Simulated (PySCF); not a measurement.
**Two runs on C$_{4}$H$_{10}$NOP**

System: C$_{4}$H$_{10}$NOP, SMILES CNP(C)C(C)=O.
Method of run 1: GIAO PBE0/pcSseg-0 NMR shielding, non-relativistic, gas phase (PySCF 2.14.0).

The geometry comes from this level: GFN2-xTB. Text and figures count atoms from 1; the logs count them from 0 in places.

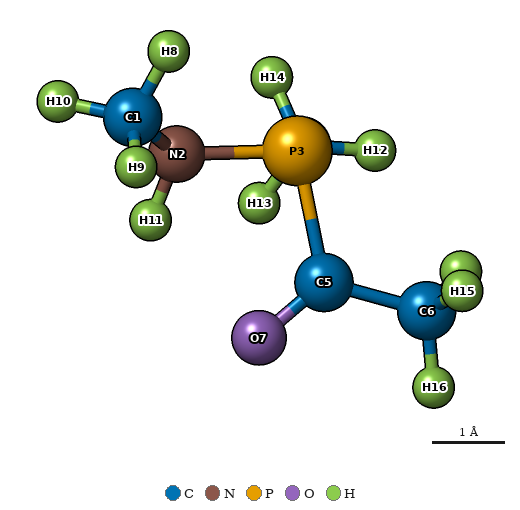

The structure as given in the input (ball-and-stick view, seen at a tilt; atoms are numbered from 1 in the order of the input). Bond lengths as drawn: C–C 1.50 Å, C–H 1.09 Å, C–N 1.46 Å, C–O 1.21 Å, C–P 1.86 to 1.88 Å, H–N 1.02 Å and N–P 1.70 Å.

Input file, run 1:
```
{"job": {"kind": "nmr", "xc": "PBE0", "basis": "pcSseg-0", "pop": true, "scf": {"aux": "def2-universal-jkfit"}}, "charge": 0, "multiplicity": 1}
C     -2.461189    -1.210563    -0.273567
N     -1.462763    -0.181375    -0.523401
P     -0.322856     0.165815     0.683392
C     -0.002643     1.930449     0.187075
C      1.233319    -0.486464    -0.152795
C      2.512530    -0.344608     0.610404
O      1.138211    -1.014072    -1.233594
H     -2.827435    -1.102483     0.746573
H     -2.082550    -2.229126    -0.400238
H     -3.295016    -1.063178    -0.962418
H     -1.010322    -0.327337    -1.427214
H      0.802497     2.355706     0.781111
H      0.242395     1.994124    -0.872322
H     -0.917231     2.488065     0.377956
H      2.485890    -1.058247     1.433569
H      3.370448    -0.556406    -0.024130
H      2.589718     0.651731     1.039690
```

The first line tells a small driver script what to run in PySCF; the rest is the geometry in Å.

Command:
```bash
OMP_NUM_THREADS=1 python <driver script> task.json out
```

Hardware: 1 CPU thread, shared host.

Output (run 1):
```
final grid: 132680 points
cycle   1  E = -628.0893449420  dE =  7.604e-01  |g| = 7.578e-01  |ddm| = 4.140e+00
cycle   2  E = -627.6292422280  dE =  4.601e-01  |g| = 1.699e+00  |ddm| = 3.071e+00
cycle   3  E = -628.2103881970  dE = -5.811e-01  |g| = 1.388e-01  |ddm| = 2.326e+00
cycle   4  E = -628.2144537710  dE = -4.066e-03  |g| = 6.366e-02  |ddm| = 2.328e-01
cycle   5  E = -628.2152955456  dE = -8.418e-04  |g| = 1.449e-02  |ddm| = 8.205e-02
cycle   6  E = -628.2153426030  dE = -4.706e-05  |g| = 4.784e-03  |ddm| = 2.261e-02
cycle   7  E = -628.2153473759  dE = -4.773e-06  |g| = 1.237e-03  |ddm| = 6.973e-03
cycle   8  E = -628.2153477244  dE = -3.485e-07  |g| = 2.866e-04  |ddm| = 2.492e-03
cycle   9  E = -628.2153477440  dE = -1.953e-08  |g| = 9.738e-05  |ddm| = 5.378e-04
cycle  10  E = -628.2153477466  dE = -2.599e-09  |g| = 1.218e-05  |ddm| = 1.691e-04
cycle  11  E = -628.2153477466  dE = -4.707e-11  |g| = 3.882e-06  |ddm| = 3.408e-05
converged SCF energy = -628.2153477466

GIAO shielding tensors (ppm)
atom      isotropic    diamagn.    paramagn.     s11        s22        s33       span
  0 C      156.234     241.371     -85.137    135.600    138.686    194.417     58.817
  1 N      254.799     332.504     -77.705    216.085    254.227    294.086     78.001
  2 P      317.153     962.975    -645.821    202.556    316.128    432.775    230.219
  3 C      172.324     257.532     -85.208    145.904    175.902    195.166     49.261
  4 C      -52.709     260.156    -312.866   -156.664   -103.796    102.332    258.996
  5 C      159.109     251.505     -92.396    130.557    147.792    198.979     68.423
  6 O     -435.830     396.565    -832.395  -1235.862   -479.370    407.743   1643.605
  7 H       30.676      28.512       2.164     25.720     28.748     37.561     11.841
  8 H       30.836      28.169       2.666     25.278     29.223     38.006     12.728
  9 H       29.940      28.243       1.697     24.666     27.176     37.980     13.314
 10 H       32.666      35.289      -2.623     23.431     30.956     43.613     20.182
 11 H       32.033      32.203      -0.170     27.419     29.914     38.768     11.349
 12 H       32.076      32.213      -0.137     28.390     30.042     37.796      9.406
 13 H       31.562      31.894      -0.332     27.315     29.014     38.356     11.040
 14 H       30.604      29.074       1.531     27.511     29.242     35.059      7.548
 15 H       30.861      29.372       1.489     27.545     28.308     36.731      9.185
 16 H       30.426      30.007       0.419     26.889     31.704     32.685      5.797
```

For run 2 the input was changed thus:
```diff
-"basis": "pcSseg-0"
-"pop": true
-"scf": {"aux": "def2-universal-jkfit"}
+"basis": "pcSseg-1"
```

What does this change do to the results?

The total energy of run 2 is 653.6 kcal/mol lower, which measures the change of settings and not a stability. The HOMO goes from −6.44 to −6.62 eV. The LUMO goes from −0.90 to −0.81 eV. The dipole moment goes from 1.51 to 1.42 D. Of all shieldings, the largest change is that of O7, by +79.3 ppm. The SCF takes 14 iterations against 11. The basis functions go from 87 to 176.

Output (run 2):
```
coarse grid: 14320 points
cycle   1  E = -629.0722637195  dE =  7.808e-01  |g| = 8.095e-01  |ddm| = 3.643e+00
cycle   2  E = -628.6561076867  dE =  4.162e-01  |g| = 1.664e+00  |ddm| = 2.255e+00
cycle   3  E = -629.1975138975  dE = -5.414e-01  |g| = 1.970e-01  |ddm| = 1.805e+00
cycle   4  E = -629.2059157978  dE = -8.402e-03  |g| = 6.566e-02  |ddm| = 2.077e-01
cycle   5  E = -629.2067858572  dE = -8.701e-04  |g| = 1.961e-02  |ddm| = 6.681e-02
cycle   6  E = -629.2068732876  dE = -8.743e-05  |g| = 5.863e-03  |ddm| = 2.231e-02
cycle   7  E = -629.2068800521  dE = -6.764e-06  |g| = 1.689e-03  |ddm| = 6.455e-03
final grid: 132680 points
cycle   8  E = -629.2569444369  dE = -1.722e-05  |g| = 1.356e-02  |ddm| = 2.860e-02
cycle   9  E = -629.2568675379  dE =  7.690e-05  |g| = 2.427e-02  |ddm| = 2.657e-02
cycle  10  E = -629.2569803231  dE = -1.128e-04  |g| = 3.425e-03  |ddm| = 1.891e-02
cycle  11  E = -629.2569827774  dE = -2.454e-06  |g| = 2.121e-04  |ddm| = 2.819e-03
cycle  12  E = -629.2569827834  dE = -5.956e-09  |g| = 1.491e-04  |ddm| = 3.210e-04
cycle  13  E = -629.2569827881  dE = -4.736e-09  |g| = 2.547e-05  |ddm| = 1.352e-04
cycle  14  E = -629.2569827882  dE = -1.478e-10  |g| = 1.012e-05  |ddm| = 4.139e-05
converged SCF energy = -629.2569827882

GIAO shielding tensors (ppm)
atom      isotropic    diamagn.    paramagn.     s11        s22        s33       span
  0 C      150.189     242.608     -92.419    129.729    133.884    186.954     57.225
  1 N      235.850     327.745     -91.895    200.284    236.479    270.787     70.503
  2 P      296.446     969.483    -673.036    183.688    295.518    410.133    226.446
  3 C      164.537     254.796     -90.259    139.479    168.184    185.950     46.471
  4 C      -48.909     257.635    -306.544   -152.492    -92.725     98.490    250.982
  5 C      154.636     253.768     -99.132    129.570    143.569    190.769     61.198
  6 O     -356.569     403.091    -759.660  -1023.844   -417.317    371.453   1395.297
  7 H       29.237      28.987       0.250     24.785     27.500     35.427     10.642
  8 H       29.123      29.239      -0.116     23.695     27.253     36.421     12.726
  9 H       28.687      27.605       1.083     23.677     26.143     36.243     12.566
 10 H       30.114      36.490      -6.376     22.186     28.876     39.282     17.096
 11 H       30.781      31.767      -0.986     26.414     28.546     37.384     10.969
 12 H       30.692      32.918      -2.226     27.160     29.359     35.557      8.397
 13 H       30.283      31.012      -0.729     26.439     27.912     36.498     10.059
 14 H       29.425      29.674      -0.249     26.170     28.404     33.700      7.530
 15 H       29.573      28.742       0.831     26.093     27.450     35.176      9.083
 16 H       29.152      31.236      -2.085     25.593     30.821     31.040      5.447
```

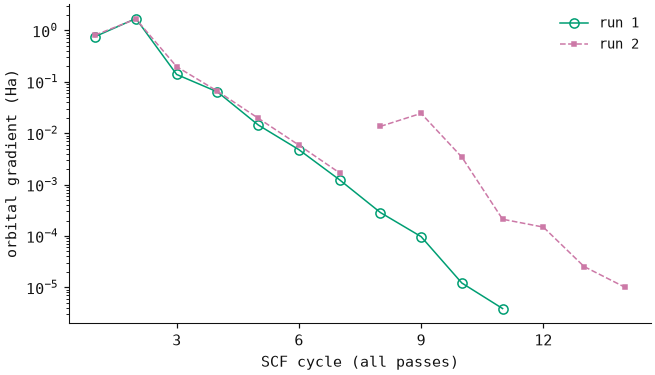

Convergence of the two runs: orbital gradient against the SCF cycle. A break in a curve parts two SCF passes (coarse and final grid). Run 1 takes 11 cycles in all, and run 2 takes 14.

The two runs side by side:

```csv
quantity,run 1,run 2
outcome,converged,converged
total energy (hartree),−628.215348,−629.256983
HOMO (eV),−6.44,−6.62
LUMO (eV),−0.90,−0.81
dipole moment (D),1.51,1.42
shielding of C1 (ppm),156.2,150.2
shielding of N2 (ppm),254.8,235.8
shielding of P3 (ppm),317.2,296.4
shielding of C4 (ppm),172.3,164.5
shielding of C5 (ppm),−52.7,−48.9
shielding of C6 (ppm),159.1,154.6
shielding of O7 (ppm),−435.8,−356.6
SCF iterations,11,14
basis functions,87,176
wall time (shared host),27 s,94 s
```

Hardware used for the timed runs behind this: one thread of Intel Xeon at 2.5 GHz. The machines were shared with other jobs.
